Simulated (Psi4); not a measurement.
# MP3/6-311+G(d,p) run of C2H4O2 (acetic acid)

What is the vertical ionisation energy of C2H4O2 (acetic acid) at MP3/6-311+G**? 

The results are computed with Psi4 1.11.

2 further runs of the same task are left out: 1 that didn't finish, 1 set aside as unsound or not needed.

## (1) The structure to begin with

The species is C2H4O2 (8 atoms), meant as a singlet with charge 0. As SMILES, `CC(=O)O`. The shape is that of a PBE0-D4/def2-TZVP optimisation. This is one conformer, not always the lowest.

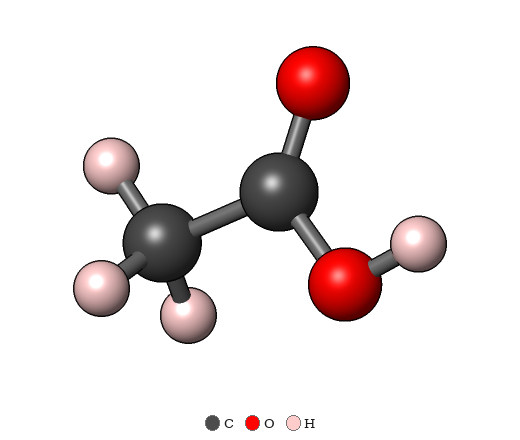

The structure, seen from a chosen angle (carbon dark grey, oxygen red, hydrogen pink).

## (2) A single-point energy at MP3/6-311+G(d,p)

Contents of c2h4o2.xyz:

```xyz
8
C2H4O2
C     -0.014500     0.930100    -0.238800
C      0.292500    -0.474400     0.172400
O      1.373300    -0.900900     0.472400
O     -0.812400    -1.243900     0.171800
H     -0.453400     0.934500    -1.238300
H     -0.751800     1.361000     0.441100
H      0.897000     1.521400    -0.227000
H     -0.530700    -2.127900     0.446200
```

Contents of calc.py:

```python
import psi4

psi4.set_memory(1600000000)
psi4.set_num_threads(1)
psi4.core.set_output_file('run.log', False)

with open('c2h4o2.xyz') as f:
    atoms = ''.join(f.readlines()[2:])
mol = psi4.geometry('0 1\n' + atoms + 'symmetry c1\nno_reorient\nno_com')

options = {'basis': '6-311+G**', 'puream': True, 'e_convergence': 1e-09, 'd_convergence': 1e-08, 'scf_type': 'pk', 'num_frozen_docc': 4, 'mp_type': 'conv'}
psi4.set_options(options)

energy_value = psi4.energy('mp3', molecule=mol)
print('E =', round(energy_value, 9))
```

Started as:

```
$ python calc.py
```

run.log, cut to the lines that bear on the results:

```text
[...]
  Running in c1 symmetry.
[...]
  Nuclear repulsion =  121.695256622274343
[...]
  Multiplicity = 1
[...]
  Nalpha       = 16
  Nbeta        = 16
[...]
    Number of basis functions: 112
[...]
   @RHF iter   1:  -227.72449032770936   -6.86055e-01   5.31240e-03 DIIS/ADIIS
[...]
   @RHF iter  13:  -227.88187201951376   -1.53477e-12   2.22596e-09 DIIS
[...]
    Orbital Energies [Eh]
    ---------------------
    Doubly Occupied:
       1A    -20.616197     2A    -20.553887     3A    -11.393176
       4A    -11.248084     5A     -1.476666     6A     -1.370505
       7A     -1.032243     8A     -0.829839     9A     -0.710905
      10A     -0.687347    11A     -0.656255    12A     -0.588586
      13A     -0.576213    14A     -0.563577    15A     -0.487927
      16A     -0.458747
[...]
  @RHF Final Energy:  -227.88187201951376
   => Energetics <=
    Nuclear Repulsion Energy =            121.6952566222743428
    One-Electron Energy =                -552.6539495051953281
    Two-Electron Energy =                 203.0768208634072494
    Total Energy =                       -227.8818720195137644
[...]
 Multipole Moments:
 ------------------------------------------------------------------------------------
     Multipole            Electronic (a.u.)      Nuclear  (a.u.)        Total (a.u.)
 ------------------------------------------------------------------------------------
 L = 1.  Multiply by 2.5417464519 to convert [e a0] to [Debye]
 Dipole X            :        -10.7296096           10.0463510           -0.6832586
 Dipole Y            :         24.3613777          -24.0660402            0.2953376
 Dipole Z            :         -8.0900103            7.8937640           -0.1962464
 Magnitude           :                                                    0.7697917
[...]
	SCS-MP2 Total Energy (a.u.)        :  -228.55039267983213
	SOS-MP2 Total Energy (a.u.)        :  -228.54180311417298
[...]
	SOS-PI-MP2 Total Energy (a.u.)     :  -228.59256704453139
[...]
	MP2 Total Energy (a.u.)            :  -228.56757181115034
[...]
	SCS-MP3 Total Energy (a.u.)        :  -228.55233973122057
[...]
	MP3 Total Energy (a.u.)            :  -228.57536001670414
[...]
```

The script printed:

```text
E = -228.575360017
```

It took 22 s on 1 thread of Intel Xeon Platinum 8259CL at 2.50GHz (Skylake/Cascade Lake), shared host; peak memory 1.5 GiB.

## (3) The doublet cation at the same level

Contents of c2h4o2.py:

```python
import psi4

psi4.set_memory('1600 MB')
psi4.set_num_threads(1)
psi4.set_output_file('c2h4o2.out', False)

mol = psi4.geometry("""
1 2
C     -0.02740103     1.75763427    -0.45126660
C      0.55274489    -0.89648607     0.32578878
O      2.59516089    -1.70245427     0.89270662
O     -1.53521350    -2.35063033     0.32465495
H     -0.85680182     1.76594906    -2.34004786
H     -1.42069610     2.57191726     0.83355819
H      1.69508433     2.87502933    -0.42896783
H     -1.00287765    -4.02114822     0.84319580
units au
symmetry c1
no_reorient
no_com
""")

options = {'basis': '6-311+G**', 'reference': 'uhf', 'puream': True, 'e_convergence': 1e-09, 'd_convergence': 1e-08, 'scf_type': 'pk', 'num_frozen_docc': 4, 'maxiter': 100, 'mp_type': 'conv'}
psi4.set_options(options)

E = psi4.energy('mp3')
print(f'mp3 energy: {E:.10f} Eh')
```

Started as:

```
$ python c2h4o2.py
```

c2h4o2.out, cut to the lines that bear on the results:

```text
[...]
  Running in c1 symmetry.
[...]
  Nuclear repulsion =  121.695256611981378
[...]
  Multiplicity = 2
[...]
  Nalpha       = 16
  Nbeta        = 15
[...]
    Number of basis functions: 112
[...]
   @UHF iter   1:  -227.38084161681272   -3.42406e-01   4.24007e-03 DIIS/ADIIS
[...]
   @UHF iter  18:  -227.53274708480774   -5.91172e-12   6.36510e-09 DIIS
[...]
   @S^2 Observed:                7.654442196E-01
[...]
  @UHF Final Energy:  -227.53274708480774
   => Energetics <=
    Nuclear Repulsion Energy =            121.6952566119813781
    One-Electron Energy =                -543.0494183710848120
    Two-Electron Energy =                 193.8214146742956814
    Total Energy =                       -227.5327470848077382
  UHF NO Occupations:
  HONO-2 :   14  A 1.9973844
  HONO-1 :   15  A 1.9971321
[...]
 Multipole Moments:
 ------------------------------------------------------------------------------------
     Multipole            Electronic (a.u.)      Nuclear  (a.u.)        Total (a.u.)
 ------------------------------------------------------------------------------------
 L = 1.  Multiply by 2.5417464519 to convert [e a0] to [Debye]
 Dipole X            :         -9.5935237           10.0463510            0.4528274
 Dipole Y            :         23.2788139          -24.0660402           -0.7872263
 Dipole Z            :         -7.6135779            7.8937639            0.2801860
 Magnitude           :                                                    0.9504115
[...]
	SCS-MP2 Total Energy (a.u.)        :  -228.14632724374582
	SOS-MP2 Total Energy (a.u.)        :  -228.13953862325042
[...]
	SOS-PI-MP2 Total Energy (a.u.)     :  -228.18621489543830
[...]
	MP2 Total Energy (a.u.)            :  -228.15990448473673
[...]
	SCS-MP3 Total Energy (a.u.)        :  -228.15166312488256
[...]
	MP3 Total Energy (a.u.)            :  -228.18124800928371
[...]
```

Standard output:

```text
mp3 energy: -228.1812480093 Eh
```

It took 44 s on 1 thread of Intel Xeon Platinum 8259CL at 2.50GHz (Skylake/Cascade Lake), shared host; peak memory 1.5 GiB.

## (4) Outcome

At MP3/6-311+G**, 4 core orbitals frozen:

| quantity | value |
| --- | --- |
| singlet C2H4O2: total energy | -228.57536 Eh |
| singlet C2H4O2: HOMO energy (Hartree–Fock orbitals) | -12.48 eV |
| singlet C2H4O2: LUMO energy (Hartree–Fock orbitals) | 1.78 eV |
| singlet C2H4O2: HOMO–LUMO gap (Hartree–Fock orbitals) | 14.27 eV |
| singlet C2H4O2: correlation energy (4 core orbitals frozen) | -693.5 mEh |
| doublet cation: total energy | -228.18125 Eh |
| doublet cation: HOMO energy (Hartree–Fock orbitals) (highest over α and β) | -21.56 eV |
| doublet cation: LUMO energy (Hartree–Fock orbitals) (lowest over α and β) | -6.95 eV |
| doublet cation: correlation energy (4 core orbitals frozen) | -648.5 mEh |
| doublet cation: ⟨S²⟩ of the reference determinant | 0.765 |
| vertical ionisation energy (to the doublet cation) | 10.724 eV |

**Reading.** Removing an electron at fixed nuclei costs 10.72 eV (247 kcal/mol).
